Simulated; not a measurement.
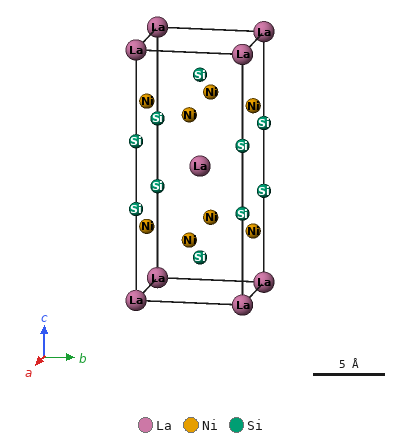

**Figure 1.** The input geometry (ball-and-stick view of the cell 2 times as large as that of the calculation, set on its symmetry axes, seen slightly off an axis).

## Run report: LaNi₂Si₂, single-point calculation

- system: LaNi₂Si₂ (I4/mmm, 5 atoms in the cell)
- method: DFT, r2SCAN, plane waves, PAW

The structure was built on a prototype by a generator; it need not be a known phase. The run did not end well.

**Input**
```yaml
crystal:
  lattice:
    - [-3.87326245, 3.87326245, 9.1518176]
    - [3.87326245, -3.87326245, 9.1518176]
    - [3.87326245, 3.87326245, -9.1518176]
  atoms:
    - { symbol: La, position: [0.0, 0.0, 0.0] }
    - { symbol: Ni, position: [0.75, 0.25, 0.5], spin: 0.8 }
    - { symbol: Ni, position: [0.25, 0.75, 0.5], spin: 0.8 }
    - { symbol: Si, position: [0.3647068859, 0.3647068859, 0.0] }
    - { symbol: Si, position: [0.6352931141, 0.6352931141, 0.0] }
basis:
  ecutwfc: 500
  ecutrho_ratio: 4
kpoints:
  mp_grid: { grid: [10, 10, 10] }
hamiltonian:
  xc: r2scan
scf:
  occupations: { method: gaussian, width: 0.05 }
  max_iter: 75
output:
  forces: true
  stress: true
magnetization:
  spin_polarized: true
```

Hardware: 4 threads of Arm Neoverse V2, 24 GiB of memory available, shared host.

Launch command:
```bash
dft run input.yaml --threads 4 --pin off --max-ram 8192MiB --backend cpu --events-out ev --progress --plain --runs-dir out
```

**Log**
```
Engine: dft, aarch64-unknown-linux-gnu
Pseudopotentials: kind: paw
Pseudopotential: La, paw, valence charge 11, recommended cutoff 500 eV (meta_gga), La.paw
Pseudopotential: Ni, paw, valence charge 18, recommended cutoff 500 eV (meta_gga), Ni.paw
Pseudopotential: Si, paw, valence charge 4, recommended cutoff 500 eV (meta_gga), Si.paw
Functional definition: r2SCAN
  parameter k0 = 0.174
  parameter k1 = 0.065
  parameter a1 = 4.9479
  exchange = r2scan_x(k0 = k0, k1 = k1, a1 = a1)
  correlation = r2scan_c
Crystal: 5 atoms, lattice volume = 549.188 Å³
Basis set: ecut = 500 eV, 13905 PW (Γ), exchange–correlation on 320×320×320 points (64 copies of the dense FFT grid, shifted against one another)
Bands: 34, of which v1, the nominal top of the filled ones, is band 28 counted from 1 (27 counted from 0)
Symmetry: 16 space group operations
Space group: I4/mmm (ITA 139), of the structure as read, at distance tolerance 8.2e-5 Å
Magnetic group: BNS 139.531 (UNI 1191), of the structure as read, at distance tolerance 8.2e-5 Å
k-points: 102 of 1000
Non-local potential: La, projectors of the file, l = 0: 3, l = 1: 2, l = 2: 2, l = 3: 3
Non-local potential: Ni, projectors of the file, l = 0: 3, l = 1: 2, l = 2: 3, l = 3: 1
Non-local potential: Si, projectors of the file, l = 0: 2, l = 1: 2, l = 2: 2
PAW form: soft (Blöchl's): semilocal exchange-correlation on the pseudo side does not see the compensation charge
PAW frozen core: La, regenerated for the run's functional (the file was generated under x = pbe(κ = 0.804, μ = 0.2195149727645171), c = pbe(β = 0.06672455060314922))
PAW frozen core: Ni, regenerated for the run's functional (the file was generated under x = pbe(κ = 0.804, μ = 0.2195149727645171), c = pbe(β = 0.06672455060314922))
PAW frozen core: Si, regenerated for the run's functional (the file was generated under x = pbe(κ = 0.804, μ = 0.2195149727645171), c = pbe(β = 0.06672455060314922))
PAW one-centre angular grid: La, 974 points (default); XC on 160 Gauss nodes
PAW one-centre angular grid: Ni, 590 points (default); XC on 160 Gauss nodes
PAW one-centre angular grid: Si, 302 points (default); XC on 160 Gauss nodes
Starting moments: Σ|m| = 1.6 μB on 2 of 5 sites
Initial wavefunctions: pseudopotential atomic-orbital guess
Functional: x = r2scan, c = r2scan; τ floored in thin density (d = 2e-4 eV/Å³)
SCF iter   1: F=—  HF=-19210.106110 eV  |F-HF|=—  |Δ(HF+E_count)|=         —  Δρ=8.56e-2 (↑8.56e-2 ↓8.48e-2)  dr2=2.56e2  dr2_τ=2.09e-1  dr2_m=2.08e0  M=2.849 μB ∫|m|=3.011 μB  β_m=0.38  ethr=3.10e-3  ⟨swp⟩=4.0  Hψ=22421  notcnv=0
Mixer restart at iter 1: flushing history
preconditioner: auto → none  [metal: Δε(μ)=0.000 eV  Ē_g=1.238 eV  σ=0.050 eV  W_gap=0.00  n_scr=68 (ndim 8)  ℏωp=8.8 eV  f_vac=0.268  D(μ)=210.60/eV (n_scr^D=5336)  sad-step TF]
SCF iter   2: F=—  HF=-19222.784090 eV  |F-HF|=—  |Δ(HF+E_count)|=    1.27e1  Δρ=3.27e-2 (↑3.16e-2 ↓3.27e-2)  dr2=3.56e1  dr2_τ=6.36e-1  dr2_m=8.92e-1  M=2.878 μB ∫|m|=2.978 μB  β_m=0.64  ethr=3.10e-3  ⟨swp⟩=11.8  Hψ=46790  notcnv=0  defer=106  κ⁻¹=1.0e0(r=1)
SCF iter   3: F=—  HF=-19217.254294 eV  |F-HF|=—  |Δ(HF+E_count)|=    5.53e0  Δρ=2.32e-2 (↑2.30e-2 ↓2.32e-2)  dr2=2.19e1  dr2_τ=2.97e-2  dr2_m=9.23e-2  M=2.777 μB ∫|m|=2.865 μB  β_m=1.00  ethr=3.10e-3  ⟨swp⟩=7.0  Hψ=16300  notcnv=0  defer=69  κ⁻¹=5.9e-3(r=2)
SCF iter   4: F=—  HF=-19214.902771 eV  |F-HF|=—  |Δ(HF+E_count)|=    2.35e0  Δρ=2.13e-2 (↑1.85e-2 ↓2.13e-2)  dr2=1.63e1  dr2_τ=1.71e-2  dr2_m=1.04e-1  M=3.099 μB ∫|m|=3.320 μB  β_m=1.00  ethr=3.10e-3  ⟨swp⟩=6.3  Hψ=15382  notcnv=0  defer=50  κ⁻¹=2.3e-3(r=3)
SCF iter   5: F=—  HF=-19212.493136 eV  |F-HF|=—  |Δ(HF+E_count)|=    2.41e0  Δρ=1.48e-2 (↑1.43e-2 ↓1.48e-2)  dr2=7.78e0  dr2_τ=7.78e-3  dr2_m=6.07e-3  M=2.843 μB ∫|m|=3.333 μB  β_m=1.00  ethr=3.10e-3  ⟨swp⟩=7.7  Hψ=19574  notcnv=0  defer=266  κ⁻¹=7.0e-4(r=4)
SCF iter   6: F=—  HF=-19211.849933 eV  |F-HF|=—  |Δ(HF+E_count)|=   6.43e-1  Δρ=1.28e-2 (↑1.22e-2 ↓1.28e-2)  dr2=5.61e0  dr2_τ=5.41e-3  dr2_m=1.04e-2  M=2.596 μB ∫|m|=3.819 μB  β_m=1.00  ethr=3.10e-3  ⟨swp⟩=6.0  Hψ=16950  notcnv=0  defer=219  κ⁻¹=6.3e-5(r=5)
SCF iter   7: F=—  HF=-19211.920498 eV  |F-HF|=—  |Δ(HF+E_count)|=         —  Δρ=1.32e-2 (↑1.32e-2 ↓1.16e-2)  dr2=6.13e0  dr2_τ=1.78e-2  dr2_m=2.24e-1  M=2.936 μB ∫|m|=6.904 μB  β_m=1.00  ethr=3.10e-3  ⟨swp⟩=10.2  Hψ=32171  notcnv=1  defer=183
Mixer restart at iter 7: flushing history
SCF iter   8: F=—  HF=-19228.859062 eV  |F-HF|=—  |Δ(HF+E_count)|=    1.69e1  Δρ=3.92e-2 (↑1.87e-2 ↓3.92e-2)  dr2=4.78e1  dr2_τ=6.77e-2  dr2_m=1.19e0  M=-1.166 μB ∫|m|=7.034 μB  β_m=0.30  ethr=9.09e-5  ⟨swp⟩=15.8  Hψ=61608  notcnv=0  defer=256
SCF iter   9: F=—  HF=-19215.204562 eV  |F-HF|=—  |Δ(HF+E_count)|=    1.37e1  Δρ=1.74e-1 (↑1.74e-1 ↓5.14e-2)  dr2=3.63e2  dr2_τ=6.40e-1  dr2_m=2.99e1  M=9.038 μB ∫|m|=10.975 μB  β_m=0.49  ethr=9.09e-5  ⟨swp⟩=13.9  Hψ=56687  notcnv=21  defer=373  κ⁻¹=1.0e0(r=1)
SCF iter  10: F=—  HF=-19219.699523 eV  |F-HF|=—  |Δ(HF+E_count)|=    4.49e0  Δρ=2.08e-2 (↑2.08e-2 ↓1.19e-2)  dr2=2.38e1  dr2_τ=1.11e-1  dr2_m=5.06e-1  M=-1.354 μB ∫|m|=7.618 μB  β_m=0.40  ethr=9.09e-5  ⟨swp⟩=14.0  Hψ=44075  notcnv=0  defer=219  κ⁻¹=6.6e-3(r=2)
SCF iter  11: F=—  HF=-19215.379871 eV  |F-HF|=—  |Δ(HF+E_count)|=    4.32e0  Δρ=2.26e-2 (↑2.26e-2 ↓2.00e-2)  dr2=1.51e1  dr2_τ=1.70e-2  dr2_m=8.74e-1  M=-1.436 μB ∫|m|=7.408 μB  β_m=0.34  ethr=9.09e-5  ⟨swp⟩=10.9  Hψ=30556  notcnv=0  defer=598  κ⁻¹=6.0e-3(r=3)
SCF iter  12: F=—  HF=-19214.562228 eV  |F-HF|=—  |Δ(HF+E_count)|=   8.18e-1  Δρ=2.28e-2 (↑2.28e-2 ↓5.07e-3)  dr2=7.59e0  dr2_τ=8.81e-3  dr2_m=5.69e-1  M=-0.684 μB ∫|m|=8.464 μB  β_m=0.69  ethr=9.09e-5  ⟨swp⟩=10.5  Hψ=31183  notcnv=0  defer=634  κ⁻¹=9.2e-4(r=4)
SCF iter  13: F=—  HF=-19214.072220 eV  |F-HF|=—  |Δ(HF+E_count)|=   4.90e-1  Δρ=1.96e-2 (↑1.96e-2 ↓5.87e-3)  dr2=6.23e0  dr2_τ=6.97e-3  dr2_m=4.33e-1  M=-0.674 μB ∫|m|=8.740 μB  β_m=1.00  ethr=9.09e-5  ⟨swp⟩=8.4  Hψ=23045  notcnv=0  defer=377  κ⁻¹=4.9e-5(r=5)
SCF iter  14: F=—  HF=-19213.520540 eV  |F-HF|=—  |Δ(HF+E_count)|=         —  Δρ=1.75e-2 (↑1.75e-2 ↓4.06e-3)  dr2=2.13e0  dr2_τ=2.91e-3  dr2_m=3.35e-1  M=1.186 μB ∫|m|=9.709 μB  β_m=0.30  ethr=9.09e-5  ⟨swp⟩=10.6  Hψ=31421  notcnv=0  defer=540
Mixer restart at iter 14: flushing history
SCF iter  15: F=—  HF=-19213.075026 eV  |F-HF|=—  |Δ(HF+E_count)|=   4.46e-1  Δρ=1.21e-2 (↑1.21e-2 ↓6.30e-3)  dr2=1.04e0  dr2_τ=8.89e-3  dr2_m=2.07e-1  M=1.313 μB ∫|m|=9.204 μB  β_m=0.30  ethr=9.09e-5  ⟨swp⟩=8.8  Hψ=25292  notcnv=0  defer=306  κ⁻¹=1.0e0(r=1)
SCF iter  16: F=—  HF=-19213.015643 eV  |F-HF|=—  |Δ(HF+E_count)|=   5.94e-2  Δρ=6.56e-3 (↑6.07e-3 ↓6.56e-3)  dr2=9.18e-1  dr2_τ=7.50e-3  dr2_m=8.15e-2  M=1.551 μB ∫|m|=10.105 μB  β_m=0.32  ethr=9.09e-5  ⟨swp⟩=9.6  Hψ=29042  notcnv=6  defer=151  κ⁻¹=4.2e-1(r=2)
```

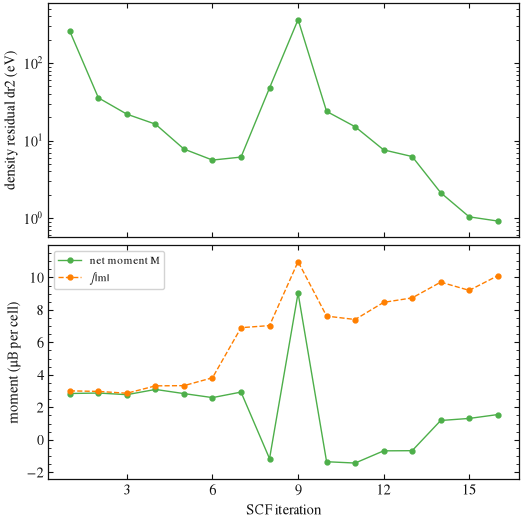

**Figure 2.** Convergence of the self-consistent field: density residual dr2 and magnetic moment against the SCF iteration. The run ended after 16 iterations. The net moment doesn't settle. Over the last steps it still swings between −1.4 and 1.6 μB per cell.

```
Error: SIGTERM received: cancelled by the caller after 16 completed SCF iterations
```

**What the run reported**

| quantity | value |
| --- | --- |
| outcome | stopped at the time limit |
| space group (tolerance 0.01 Å) | I4/mmm (139) |
| wall time | 5 min (CPU time 19 min) |
| peak memory | 5 GiB |

**What went wrong**

This input holds a deliberate fault: a lattice typed in bohr (`crystal.lattice`). Numbers in bohr are read as ångström, so the cell is 1.89 times too large and the atoms hardly bond. The run was cut off by its time limit, so the output is incomplete. The program warns: cancelled by the caller after 16 completed SCF iterations.
